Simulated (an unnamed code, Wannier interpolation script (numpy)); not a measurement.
## 2H ZrS2 monolayer: topological class of the filled bands

Do the filled bands of 2H ZrS2 monolayer carry a topological index?

Main program and level: unnamed code; PBE, plane waves, spinors with spin–orbit coupling.

**1. The starting structure**

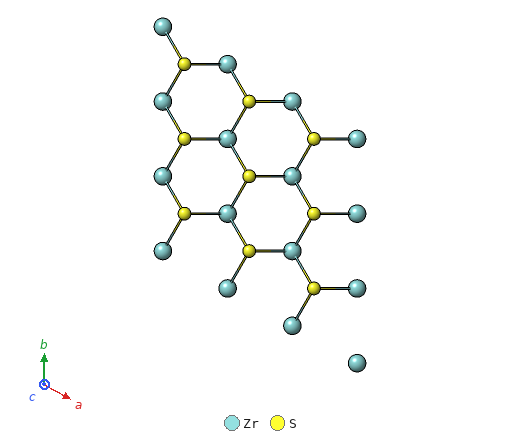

The cell as given, from above (zirconium light teal, sulfur yellow). 3×3×1 cells are drawn. Bonds to atoms that aren't drawn are left out. Some periodic images of atoms are drawn too.

The cell holds 3 atoms: 1 Zr and 2 S. Its edges and angles: a = 3.567 Å, b = 3.567 Å, c = 16.630 Å, α = 90.0°, β = 90.0°, γ = 120.0°. own sheet built from covalent radii, 13 A of vacuum; start for a relaxation. Vacuum lies along c.

 

**2. Coarse relaxation**

The built sheet is only a guess, so atoms and in-plane cell are relaxed first, cheaply: no spin–orbit coupling and a coarse mesh. The height of the cell is held.

Contents of input.yaml:

```yaml
crystal:
  lattice:
    - [3.5672, 0.0, 0.0]
    - [-1.7836, 3.089286, 0.0]
    - [0.0, 0.0, 16.63]
  atoms:
    - { symbol: Zr, position: [0.0, 0.0, 0.5] }
    - { symbol: S, position: [0.33333333, 0.66666667, 0.60903524] }
    - { symbol: S, position: [0.33333333, 0.66666667, 0.39096476] }
kpoints:
  mp_grid: { grid: [6, 6, 1] }
scf:
  occupations: { method: fermi_dirac, width: 0.05 }
  max_iter: 100
  lower_state_search: "off"
hamiltonian:
  xc: pbe
  pseudopotentials: { kind: paw, paw: { folder: soft_1 } }
relax:
  adjacent_minimum: "off"
  f_tol: 0.05
  max_steps: 40
  cell: { fix: [c, alpha, beta] }
```

The run is started by

```bash
$ dft run input.yaml --threads 4 --pin off --max-ram 10240MiB --backend cpu --events-out ev --progress --plain --runs-dir out
```

Numbers of over 12 decimals in the logs are rounded to 6 here.

Log:

```text
Engine: dft, x86_64-unknown-linux-gnu
Pseudopotentials: kind: paw
Pseudopotential: Zr, paw, valence charge 12, recommended cutoff 420 eV (normal), soft_1/Zr.paw
Pseudopotential: S, paw, valence charge 6, recommended cutoff 420 eV (normal), soft_1/S.paw
Functional definition: PBE
  parameter kappa = 0.804
  parameter beta = 0.066725
  exchange = pbe_x(kappa = kappa, mu = beta*pi^2/3)
[...]
F+E_penalty+E_count = -5992.10486255 eV   max|allowed force component| = 7.919e-3 eV/Å   (the final SCF, on the basis selected at the relaxed cell)
  cell:  # Å, volume = 184.1357 Å³
    - [3.575671, 0, 0.0]
    - [-1.787836, 3.096622, 0.0]
    - [0.0, 0.0, 16.63]
  atoms:
    - { symbol: Zr, position: [3.7007434429898756e-17, 3.2895496857430816e-17, 0.5] }
    - { symbol: S, position: [0.333333, 0.666667, 0.594539] }
    - { symbol: S, position: [0.333333, 0.666667, 0.405461] }
[key lines of the parts left out:]
SCF converged after 6 iterations
Free energy (F): -5992.104863 eV
Fermi energy:    -1.337525 eV
P = ⅓ Tr σ = -0.0117 GPa (-0.117 kbar)
```

The job ended after 3 s (4 threads of Intel Xeon Platinum 8375C at 2.90GHz (Ice Lake), shared host; peak memory 0.47 GiB).

Relaxation path:

```csv
step,energy less that of the first step (eV),largest force component (eV/Å),pressure (GPa),volume (Å³)
1,0.0000,2.7529,-3.98,183.26
2,-0.6902,0.6090,-0.72,182.76
3,-0.7157,0.1781,0.32,183.62
4,-0.7180,0.0080,-0.01,184.14
5*,-0.7180,0.0079,-0.01,184.14
```

Relaxation steps marked * repeat the geometry before them on a plane-wave basis chosen anew for their cell, so energy and pressure can jump there.

Forces are held to the 12 operations that the run works with; a distortion that breaks them can't arise in this run.

| cell as run | before | after | change |
| --- | --- | --- | --- |
| a (Å) | 3.567 | 3.576 | +0.2 % |
| b (Å) | 3.567 | 3.576 | +0.2 % |

The atoms that moved most (Å, along periodic axes as changes of fractional coordinates times the final cell, across vacuum about the mean position):

| atom | dx | dy | dz | length |
| --- | --- | --- | --- | --- |
| S2 | 0.000 | 0.000 | -0.241 | 0.241 |
| S3 | 0.000 | 0.000 | 0.241 | 0.241 |

The relaxed structure:

```
Zr S
1.0
     3.57567    0.00000    0.00000
    -1.78784    3.09662    0.00000
     0.00000    0.00000   16.63000
Zr S
1 2
Direct
  0.00000 0.00000 0.50000
  0.33333 0.66667 0.59454
  0.33333 0.66667 0.40546
```

**3. Relaxation**

A finer mesh and a tighter force limit carry the relaxation on; a new start also renews the basis for the changed cell.

input.yaml, the sections that differ from step 2:

```yaml
crystal:
  lattice:
    - [3.5756714498, 0.0, 0.0]
    - [-1.7878357249, 3.0966223111, 0.0]
    - [0.0, 0.0, 16.63]
  atoms:
    - { symbol: Zr, position: [0.0, 0.0, 0.5] }
    - { symbol: S, position: [0.3333333333, 0.6666666667, 0.5945392626] }
    - { symbol: S, position: [0.3333333333, 0.6666666667, 0.4054607374] }
kpoints:
  mp_grid: { grid: [8, 8, 1] }
relax:
  adjacent_minimum: "off"
  f_tol: 0.01
  max_steps: 60
  cell: { fix: [c, alpha, beta] }
# scf, hamiltonian: as in step 2
```

Log:

```text
[...]
Crystal: 3 atoms, lattice volume = 184.136 Å³
Basis set: ecut = 420 eV, 3505 PW (Γ), exchange–correlation on 48×48×240 points (8 copies of the dense FFT grid, shifted against one another)
Bands: 16, of which v1, the nominal top of the filled ones, is band 12 counted from 1 (11 counted from 0)
Symmetry: 12 space group operations
[...]
k-points: 10 of 64 (time reversal used)
[...]
P = ⅓ Tr σ = -0.0128 GPa (-0.128 kbar)
--- Relaxed structure (1 steps of the walk, 1 accepted, 1 SCFs on fresh bases) ---
[...]
cell:  # Å, volume = 184.1357 Å³
    - [3.575671, 0.0, 0.0]
    - [-1.787836, 3.096622, 0.0]
    - [0.0, 0.0, 16.63]
  atoms:
    - { symbol: Zr, position: [0, -2.878355989888598e-17, 0.5] }
    - { symbol: S, position: [0.333333, 0.666667, 0.5945392626] }
    - { symbol: S, position: [0.333333, 0.666667, 0.4054607374] }
[key lines of the parts left out:]
SCF converged after 5 iterations
Free energy (F): -5992.105115 eV
Fermi energy:    -1.344259 eV
```

Run time: 1.8 s. Hardware: 4 threads; peak memory 0.47 GiB; 5.7 s of CPU time.

Little changed from the start: no atom moved by 0.005 Å and no cell edge by 0.1 %.

**4. The state with spin–orbit coupling, the unnamed code**

Spin–orbit coupling can change the order of the bands, so the run uses two-component states.

Contents of input.yaml:

```yaml
crystal:
  lattice:
    - [3.5756714498, 0.0, 0.0]
    - [-1.7878357249, 3.0966223111, 0.0]
    - [0.0, 0.0, 16.63]
  atoms:
    - { symbol: Zr, position: [0.0, 0.0, 0.5] }
    - { symbol: S, position: [0.3333333333, 0.6666666667, 0.5945392626] }
    - { symbol: S, position: [0.3333333333, 0.6666666667, 0.4054607374] }
kpoints:
  mp_grid: { grid: [7, 7, 1] }
  band_path:
    path:
      - [0.0, 0.0, 0.0]
      - [0.5, 0.0, 0.0]
      - [0.3333333333, 0.3333333333, 0.0]
      - [0.0, 0.0, 0.0]
    npoints: 15
scf:
  occupations: { method: fermi_dirac, width: 0.05 }
  n_extra_bands: 14
  max_iter: 120
  lower_state_search: "off"
hamiltonian:
  xc: pbe
  pseudopotentials: { kind: paw_fr, paw: { folder: soft_1 } }
magnetization:
  noncollinear: true
  spin_orbit: true
output:
  write_bands: true
  eigenvalues: true
checkpoint:
  write: ck
```

Log:

```text
[...]
non-collinear run that drives no moment, with spin-orbit: no starting moment large enough to seed its density (crystal.atoms[].spin), no starting occupations that ask for one, no magnetisation constraint and no magnetic field, so the semilocal B_xc is pinned to zero
Crystal: 3 atoms, lattice volume = 184.136 Å³
Basis set: ecut = 420 eV, 3505 PW (Γ)
[...]
k-point 0: bands = [... 20 lower, -2.4119, -2.4119, -2.1171, -2.1171, 0.6077, 0.6077, 1.8941, 1.8941, ... 10 higher]
  k-point 1: bands = [... 20 lower, -2.7457, -2.7457, -1.8841, -1.8841, 0.1558, 0.1558, 1.8955, 1.8955, ... 10 higher]
  k-point 2: bands = [... 20 lower, -2.8063, -2.8063, -2.0258, -2.0258, -0.6627, -0.6627, 1.9061, 1.9061, ... 10 higher]
  k-point 7: bands = [... 20 lower, -3.3614, -3.3170, -2.2954, -2.2925, -0.4791, -0.4065, 1.5055, 1.5203, ... 10 higher]
[key lines of the parts left out:]
SCF converged after 8 iterations
Magnetization: |M| = 0.0000 μB,  M = (+0.0000, +0.0000, +0.0000) μB
Free energy (F): -5992.972222 eV
Fermi energy:    -1.343561 eV
```

It took 11 s on 4 threads; peak memory 0.82 GiB.

This step gave:

```yaml
fermi_energy: -1.344 eV
gap_the_smaller_of_mesh_and_path: 0.973 eV
```

The run, held to time reversal, converged; its Fermi energy lies at -1.34 eV on this program's zero.

**5. Topological invariants**

The run restarts from the converged density, follows the filled states over planes of the zone, and reads parities where the symmetry of the state allows it.

input.yaml, the sections that differ from step 4:

```yaml
kpoints:
  mp_grid: { grid: [7, 7, 1] }
checkpoint:
  read: ck
output:
  topological_invariants: true
# crystal, scf, hamiltonian, magnetization: as in step 4
```

Log:

```text
[...]
Crystal: 3 atoms, lattice volume = 184.136 Å³
Basis set: ecut = 420 eV, 3505 PW (Γ)
Bands: 38, of which v1, the nominal top of the filled ones, is band 24 counted from 1 (23 counted from 0)
Symmetry: 12 space group operations + 12 with time reversal
[...]
k-points: 8 of 49 (time reversal used)
[...]
--- Topological invariants of the lowest 24 bands, as many as the electrons (of this functional, at the state reached) ---
  two sampled axes: the sheet's index is ν = 0
  bands 24 and 25 are separated throughout the plane, as estimated from the states at the SCF's k-points
  smallest direct gap kept (no minimum is searched for): 1.1451 eV, known to 7.8e-4 eV, at k = (0.1890, 0.6176, 0.0000) in reciprocal vectors
  plane       ν
  k3 = 0      0
[key lines of the parts left out:]
Converged-ψ floor refinement (derivative, response, wavefunction or occupation consumer): ⟨swp⟩=8.2  Hψ=2739  notcnv=0
SCF converged after 3 iterations
Magnetization: |M| = 0.0000 μB,  M = (+0.0000, +0.0000, +0.0000) μB
Free energy (F): -5992.972222 eV
Fermi energy:    -1.343536 eV
```

Elapsed: 9.8 s, on 4 threads; peak memory 0.83 GiB.

Planes of the zone:

```
normal   place  result
    b3  centre   ν = 0
```

The Z₂ index is 0: no edge states are protected by time reversal.

**6. Results**

```yaml
direct_gap_between_filled_and_empty_bands: open
z_index_of_the_sheet: 0
```

**Reading.** The Z₂ index is 0: no edge states are protected by time reversal.

[Logs and program files are shortened in this print: banners, set-up blocks, solver, clock and traceback lines can be left out without a mark of their own.]

[Logs are printed without paths, hosts, clocks, repeated set-up lines and the standing remarks that a program may print on its own settings, such as how far it seeks lower states.]

[Hosts, paths, dates, database ids (printed as entryN), source tags and the programs' standing remarks are cut or masked in the printed files.]

[Where a cell is said to come from a database of computed structures, the database is the Materials Project.]

[Lattice constants of own cells that a recipe calls measured were typed without a cited source.]
